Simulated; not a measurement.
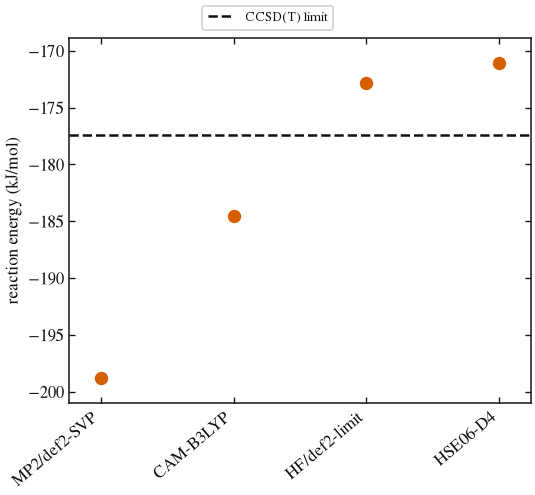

Electronic reaction energy of BGeSiH₇ (B[SiH2][GeH3]) + C₂H₇N (CNC) → C₂H₈BN (BN(C)C) + GeSiH₆ ([SiH3][GeH3]) (SMILES in brackets) at several levels (functionals in def2-TZVPP unless a basis is named), isolated molecules at PBE0-D4 triple-zeta geometries, minima by their frequencies, no zero-point or thermal terms. The line is frozen-core CCSD(T) at the basis limit (MP2 extrapolated from triple and quadruple zeta, plus CCSD(T) less MP2 in a smaller set). No dispersion term is added to CAM-B3LYP. The distance of MP2/def2-SVP to the limit includes basis error.

Q: What range do the values span, the line included?

A: From −198.8 kJ/mol (MP2/def2-SVP) to −171.1 kJ/mol (HSE06-D4).

Q: What do zero-point energy and temperature add?

A: Zero-point change −0.3 kJ/mol; at 298.15 K and 1 bar the CCSD(T) limit plus thermal terms gives an enthalpy of reaction of −179.9 and a free energy of −169.6 kJ/mol (harmonic PBE0-D4 modes, ideal gas).

Caveats: no scalar relativity up to krypton; outer-core shells are correlated without core-valence functions, which makes the correlated values less sure.
